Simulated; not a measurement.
# Where Y sits on Al(100)

Y atoms on one face of an Al(100) slab of four planes, one for every four atoms of the outermost plane. The atoms were relaxed with PBE. Deeper planes are drawn paler.

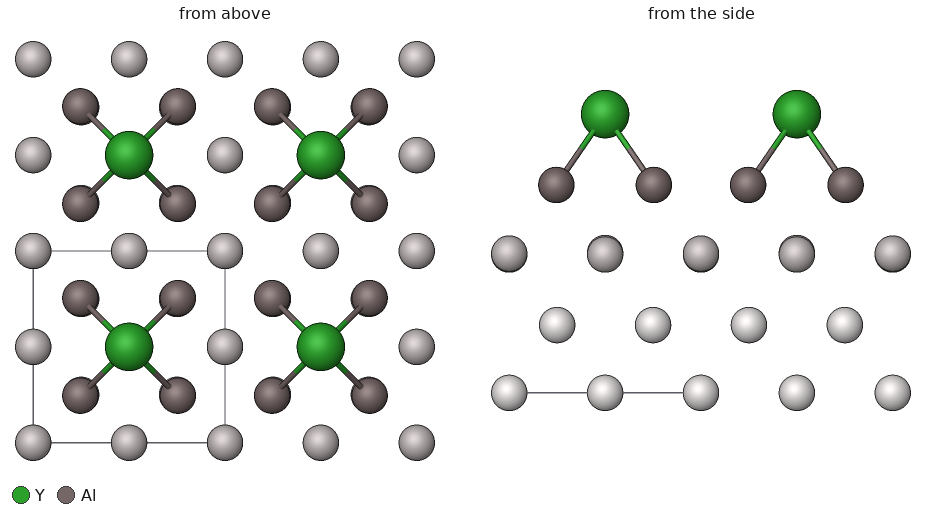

Each Y sits in a hollow between four atoms, 2.12 Å above the outermost plane of Al, with Y–Al distances of 2.95 Å. Whether another site would be lower in energy isn't told by this run.

Run time: 1.8 min on 4 threads of AMD EPYC 7R43 (Zen 3), shared host (relaxation of atoms and DOS, PBE, YAl16, 17 atoms, k-mesh 5×5×1, cutoff 420 eV).
